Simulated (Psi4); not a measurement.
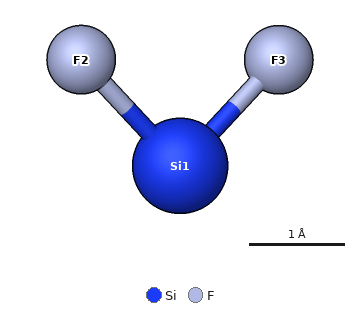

Fig. 1: The input geometry (ball-and-stick view, seen at a tilt; atoms are numbered from 1 in the order of the input). Bond lengths as drawn: F–Si 1.62 Å.

Field calculation, with input and output: SiF$_{2}$

- system: SiF$_{2}$, SMILES F[Si]F
- method: B86bPBE/6-311G*, RKS, in an applied electric field, ddPCM solvent dimethylsulfoxide (Psi4 1.11)

The geometry comes from this level: GFN2-xTB.

The input (job.dat):
```
memory 1.6 GB

molecule molecule1 {
  0 1
  Si
  F 1 1.617443
  F 1 1.615613 2 92.55524
  units angstrom
  symmetry c1
  no_reorient
  no_com
}

set {
  basis 6-311G*
  scf_type df
  perturb_h true
  perturb_with dipole
  perturb_dipole [0.0, 0.002, 0.0]
  ddx true
  ddx_model pcm
  ddx_solvent dimethylsulfoxide
  ddx_radii_set uff
}

e = energy("b86bpbe")
```

Run on 1 thread of AMD EPYC (Zen 3), 24 GiB of memory available, shared host.

Run as:
```bash
psi4 -i job.dat -o job.out -n 1
```

What the program printed:
```
Psi4 1.11 release

  PCM or DDX continuum solvation does not make use of molecular symmetry: further calculations in C1 point group.

   => Loading Basis Set <=

    Name: 6-311G*
    Role: ORBITAL
    Keyword: BASIS

         ---------------------------------------------------------
                                   SCF
                              RKS Reference
                        1 Threads,   1525 MiB Core
         ---------------------------------------------------------

  ==> Geometry <==

    Molecular point group: c1
    Full point group: Cs

    Geometry (in Angstrom), charge = 0, multiplicity = 1:

       Center              X                  Y                   Z               Mass
    ------------   -----------------  -----------------  -----------------  -----------------
         SI           0.464784191817     0.445031871963     0.000000000000    27.976926534650
         F            0.464784191817    -1.172411128037     0.000000000000    18.998403162730
         F           -1.149222408942     0.517060050326     0.000000000000    18.998403162730

  Running in c1 symmetry.

  Rotational constants: A =      0.83809  B =      0.32506  C =      0.23422 [cm^-1]
  Rotational constants: A =  25125.35985  B =   9745.19159  C =   7021.72565 [MHz]
  Nuclear repulsion =  100.839485068768823

  Charge       = 0
  Multiplicity = 1
  Electrons    = 32
  Nalpha       = 16
  Nbeta        = 16

  ==> Algorithm <==

  SCF Algorithm Type is DF.
  DIIS enabled.
  MOM disabled.
  Fractional occupation disabled.
  Guess Type is SAD.
  Energy threshold   = 1.00e-06
  Density threshold  = 1.00e-06
  Integral threshold = 1.00e-12

  ==> Primary Basis <==

  Basis Set: 6-311G*
    Blend: 6-311G*
    Number of shells: 28
    Number of basis functions: 62
    Number of Cartesian functions: 65
    Spherical Harmonics?: true
    Max angular momentum: 2

  ==> DFT Potential <==

   => LibXC <=

    Version 7.1.2

   => Composite Functional: B86BPBE <=

    B86BPBE GGA Exchange-Correlation Functional

    Deriv               =              1
    GGA                 =           TRUE
    Meta                =          FALSE

    Exchange Hybrid     =          FALSE
    MP2 Hybrid          =          FALSE

   => Exchange Functionals <=

    1.0000   XC_GGA_X_B86_MGC

   => Correlation Functionals <=

    1.0000     XC_GGA_C_PBE

   => LibXC Density Thresholds  <==

    XC_GGA_C_PBE:  1.00E-12
    XC_GGA_X_B86_MGC:  1.00E-15

   => Molecular Quadrature <=

    Radial Scheme          =       TREUTLER
    Pruning Scheme         =           NONE
    Nuclear Scheme         =       TREUTLER

    Blocking Scheme        =         OCTREE
    BS radius alpha        =              1
    Pruning alpha          =              1
    Radial Points          =             75
    Spherical Points       =            302
    Total Points           =          65726
    Total Blocks           =            561
    Max Points             =            256
    Max Functions          =             62
    Weights Tolerance      =       1.00E-15

   => Loading Basis Set <=

    Name: (6-311G* AUX)
    Role: JKFIT
    Keyword: DF_BASIS_SCF

  +----------------------------------------------------------------+
  |                                                                |
  |                        888      888 Y8b    d8Y                 |
  |                        888      888  Y8b  d8Y                  |
  |                        888      888   Y8888Y                   |
  |                    .d88888  .d88888    Y88Y                    |
  |                   d88  888 d88  888    d88b                    |
  |                   888  888 888  888   d8888b                   |
  |                   Y88b 888 Y88b 888  d8Y  Y8b                  |
  |                     Y88888   Y88888 d8Y    Y8b                 |
  |                                                                |
  |                              |
  |                         Version: 0.7.0                         |
  |                                                                |
  +----------------------------------------------------------------+
    enable_fmm              = True
    eta                     = 0.1
    fmm_local_lmax          = 6
    fmm_multipole_lmax      = 9
    incore                  = False
    jacobi_n_diis           = 20
    lmax                    = 9
    logfile                 =
    maxiter                 = 100
    n_lebedev               = 302
    n_proc                  = 1
    shift                   = 0.0
    solvent_kappa           = 0.0
    solvent_epsilon         = 46.826
    solvent_epsilon_optical = 2.179
    tol                     = 1e-08

    DDX numerical integration setup:

    dft_block_scheme     = ATOMIC
    dft_nuclear_scheme   = BECKE
    dft_pruning_scheme   = ROBUST
    dft_radial_points    = 35
    dft_radial_scheme    = BECKE
    dft_spherical_points = 110

    Cavity sphere setup (in Angstrom):

    Charge       X            Y            Z          Radius
    ------   ----------   ----------   ----------   ----------
     14.00     0.464784     0.445032     0.000000     2.362250
      9.00     0.464784    -1.172411     0.000000     1.850200
      9.00    -1.149222     0.517060     0.000000     1.850200

    Cavity sphere setup (in Bohr):

    Charge       X            Y            Z          Radius
    ------   ----------   ----------   ----------   ----------
     14.00     0.878315     0.840988     0.000000     4.464006
      9.00     0.878315    -2.215536     0.000000     3.496371
      9.00    -2.171716     0.977102     0.000000     3.496371

  ==> Integral Setup <==

  DFHelper Memory: AOs need 0.009 GiB; user supplied 1.031 GiB.
  SCF_SUBTYPE=INCORE selected. In-core MEM_DF algorithm will be used.
  Using in-core AOs.

  ==> MemDFJK: Density-Fitted J/K Matrices <==

    J tasked:                   Yes
    K tasked:                    No
    wK tasked:                   No
    Memory [MiB]:              1055
    Algorithm:                 Core
    Schwarz Cutoff:           1E-12
    Mask sparsity (%):       2.7055
    Fitting Condition:        1E-10

   => Auxiliary Basis Set <=

  Basis Set: (6-311G* AUX)
    Blend: CC-PVTZ-JKFIT
    Number of shells: 87
    Number of basis functions: 279
    Number of Cartesian functions: 337
    Spherical Harmonics?: true
    Max angular momentum: 4

  Cached 100.0% of DFT collocation blocks in 0.087 [GiB].

  Perturbing V by 0.002000 mu(y).
  Minimum eigenvalue in the overlap matrix is 3.0537243112E-02.
  Reciprocal condition number of the overlap matrix is 8.3734518255E-03.
    Using symmetric orthogonalization.

  ==> Pre-Iterations <==

  SCF Guess: Superposition of Atomic Densities via on-the-fly atomic UHF (no occupation information).

   -------------------------
    Irrep   Nso     Nmo
   -------------------------
     A         62      62
   -------------------------
    Total      62      62
   -------------------------

  ==> Iterations <==

                           Total Energy        Delta E     RMS |[F,P]|

   @DF-RKS iter SAD:  -488.80280493135297   -4.88803e+02   0.00000e+00
   @DF-RKS iter   1:  -489.15000261404299   -3.47198e-01   1.05799e-02 DIIS/ADIIS
   @DF-RKS iter   2:  -488.77565426235896    3.74348e-01   2.02634e-02 DIIS/ADIIS
   @DF-RKS iter   3:  -489.25710324855453   -4.81449e-01   2.08727e-03 DIIS/ADIIS
   @DF-RKS iter   4:  -489.26125397252787   -4.15072e-03   1.58070e-04 DIIS/ADIIS
   @DF-RKS iter   5:  -489.26125190149099    2.07104e-06   1.15581e-04 DIIS/ADIIS
   @DF-RKS iter   6:  -489.26126541796111   -1.35165e-05   5.13288e-05 DIIS
   @DF-RKS iter   7:  -489.26126884781945   -3.42986e-06   2.52387e-06 DIIS
   @DF-RKS iter   8:  -489.26126885769440   -9.87495e-09   1.62792e-07 DIIS
  Energy and wave function converged.

  ==> Post-Iterations <==

   Electrons on quadrature grid:
      Ntotal   =   31.9998965208 ; deviation = -1.035e-04

    Orbital Energies [Eh]
    ---------------------

    Doubly Occupied:

       1A    -65.488495     2A    -24.250476     3A    -24.247476
       4A     -5.111408     5A     -3.525037     6A     -3.522491
       7A     -3.517788     8A     -1.096278     9A     -1.067813
      10A     -0.491313    11A     -0.420292    12A     -0.394777
      13A     -0.394183    14A     -0.358652    15A     -0.335280
      16A     -0.255842

    Virtual:

      17A     -0.093967    18A     -0.013841    19A      0.037325
      20A      0.159299    21A      0.183675    22A      0.198090
      23A      0.274643    24A      0.531780    25A      0.531896
      26A      0.550522    27A      0.667714    28A      0.814845
      29A      0.906535    30A      0.978217    31A      0.985030
      32A      1.003454    33A      1.022496    34A      1.045298
      35A      1.051693    36A      1.069072    37A      1.115949
      38A      1.534126    39A      1.579753    40A      3.660152
      41A      3.666882    42A      3.670792    43A      3.670971
      44A      3.675125    45A      3.698981    46A      3.729741
      47A      3.781040    48A      3.888861    49A      4.080143
      50A      5.310534    51A      5.861571    52A      5.904179
      53A      5.910483    54A      5.958744    55A      5.965254
      56A      6.064544    57A     10.965770    58A     11.076637
      59A     11.085161    60A     66.182028    61A     66.211147
      62A    140.025328

    Final Occupation by Irrep:
              A
    DOCC [    16 ]
    NA   [    16 ]
    NB   [    16 ]

  @DF-RKS Final Energy:  -489.26126885769440

   => Energetics <=

    Nuclear Repulsion Energy =            100.8394850687688233
    One-Electron Energy =                -881.1597736632232909
    Two-Electron Energy =                 332.9197503181763977
    DFT Exchange-Correlation Energy =     -41.8560507380841642
    Empirical Dispersion Energy =           0.0000000000000000
    VV10 Nonlocal Energy =                  0.0000000000000000
    DD Solvation Energy =                 -0.0046798433321291
    Total Energy =                       -489.2612688576944038

Computation Completed

Properties will be evaluated at   0.000000,   0.000000,   0.000000 [a0]

Properties computed using the SCF density matrix

 Multipole Moments:

 ------------------------------------------------------------------------------------
     Multipole            Electronic (a.u.)      Nuclear  (a.u.)        Total (a.u.)
 ------------------------------------------------------------------------------------

 L = 1.  Multiply by 2.5417464519 to convert [e a0] to [Debye]
 Dipole X            :         -0.1378650            0.6558006            0.5179356
 Dipole Y            :         -0.1902469            0.6279305            0.4376836
 Dipole Z            :          0.0000000            0.0000000            0.0000000
 Magnitude           :                                                    0.6781034

 ------------------------------------------------------------------------------------

	total time  =          4 seconds =       0.07 minutes

    Psi4 run time: 0:00:03.51
```

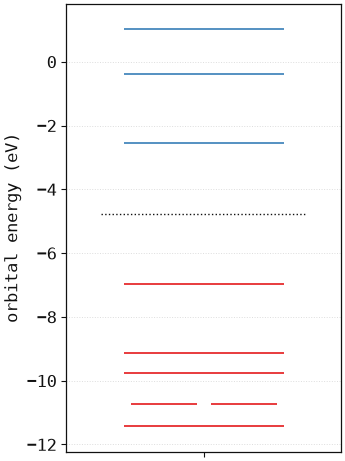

Fig. 2: Orbital energies near the frontier; the dotted line parts filled from empty levels, and levels within 0.02 eV of each other stand side by side. Highest filled −6.96 eV, lowest empty −2.56 eV, 4.40 eV apart.

Key numbers:

| quantity | value |
| --- | --- |
| outcome | converged |
| total energy | −489.261269 hartree |
| solvation energy | −0.004680 hartree |
| basis functions | 62 |
| HOMO | −6.96 eV |
| LUMO | −2.56 eV |
| dipole moment | 1.72 D |
| wall time | 4.8 s |
| peak memory | 0.29 GiB |
